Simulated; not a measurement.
OSSiZn

Input file:

```
basis:
  gaussian:
    orbitals: def2-TZVPD
crystal:
  periodic: [false, false, false]
  atoms:
    - {symbol: O, position_ang: [-0.176394, 2.866879, -0.604567]}
    - {symbol: S, position_ang: [1.307849, 1.580358, 2.195348]}
    - {symbol: Si, position_ang: [0.281173, 2.054665, 0.614724]}
    - {symbol: Zn, position_ang: [-1.488249, 0.226581, 0.156205]}
hamiltonian:
  xc: pbe0
output:
  forces: true
  orbitals: {seedname: orbitals}
total_charge: 0
magnetization:
  spin_polarized: false
```

Launched as:

```sh
dft run input.yaml --threads 1 --pin off --max-ram 2610MiB --events-out events.jsonl --progress --plain --runs-dir runs
```

Geometry: PBE0-D3(BJ)/pcseg-1.

The calculation used isolated molecule in a Gaussian basis; Kohn-Sham density functional theory, functional PBE0.

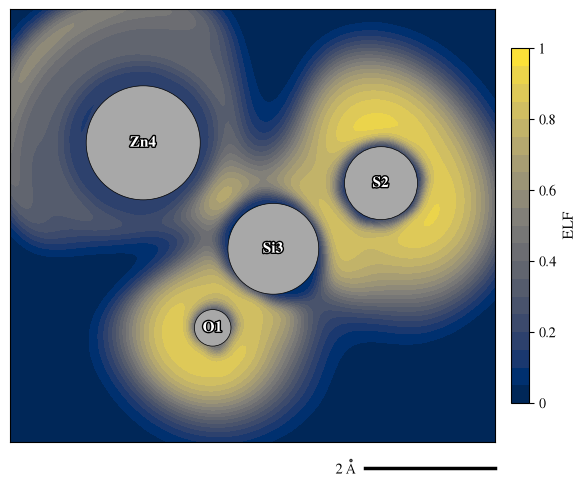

Figure 1. ELF on the molecular plane. Grey discs cover the atomic cores.

Question: Describe what can be read from this map.

Answer: The section cuts through O, S, Si and Zn sites. Si–O (1.53 Å): the ELF peaks at about 0.80 between the atoms: a polar covalent bond. Si–S (1.94 Å): the ELF peaks at about 0.80 between the atoms: a covalent bond. Zn–Si (2.59 Å): the ELF peaks at about 0.70 in the valence shell of Si, 1.1 Å from its nucleus, and is about 0.60 at the midpoint. The ELF also peaks beside O1 and S2, away from the bonds: lone-pair regions.

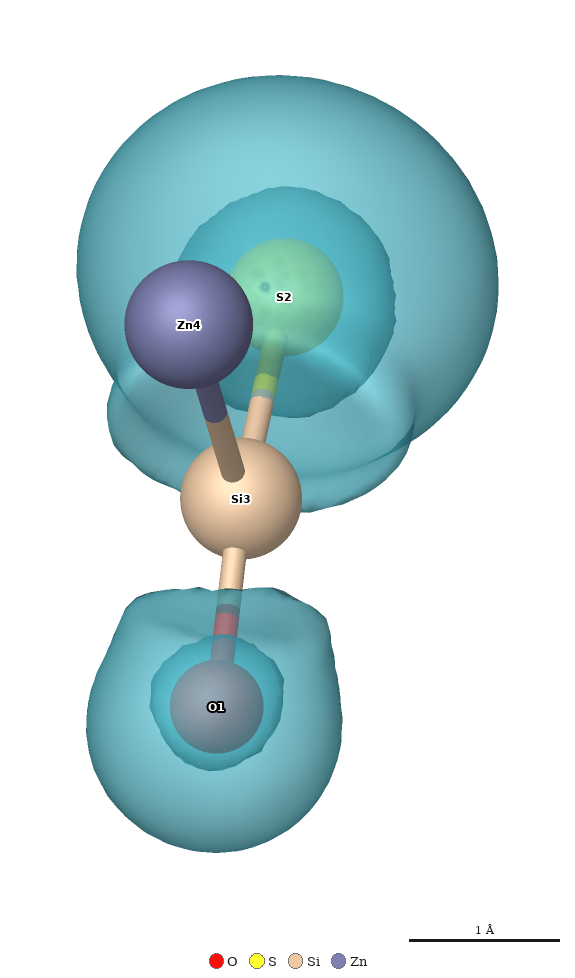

Figure 2. Isosurface of the ELF at 0.75 (cyan), seen at an oblique angle. Core shells and regions of very low density are left out.

Question: Where are the electrons localised?

Answer: At this value the surface marks out one region on S in which the atom's valence shell and bonds are merged and one region wrapped around O (its valence shell).

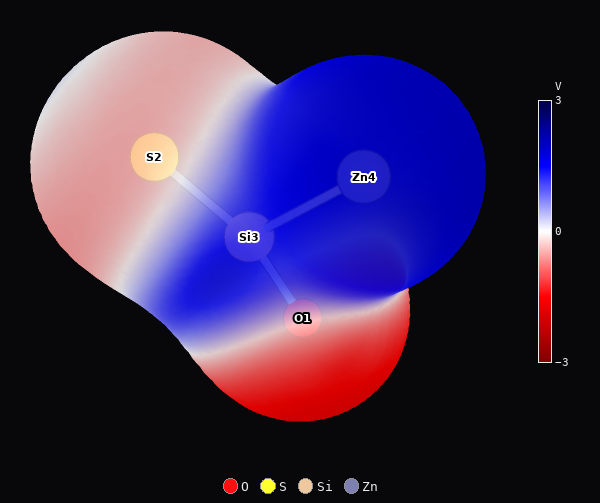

Figure 3. The electrostatic potential painted on the density surface at 0.002 e/bohr³, seen at a tilt; red is negative and blue positive.

Question: Which sites attract a positive test charge, and which a negative one?

Answer: A positive charge is drawn to the negative regions and a negative charge to the positive ones. The most negative region (about −1.8 V, or −42 kcal/mol for a unit charge) lies over O1, the most positive (about +2.0 V, or +46 kcal/mol for a unit charge) over Zn4. O1 is a likely acceptor of a hydrogen bond.

Question: How polar is the molecule by this calculation?

Answer: Its dipole moment is 4.45 D.

The run behind this (4 atoms in its input) needed 22 s on one thread of Intel Xeon at 2.5 GHz (Skylake/Cascade Lake). The host was shared, and the program was a development build.
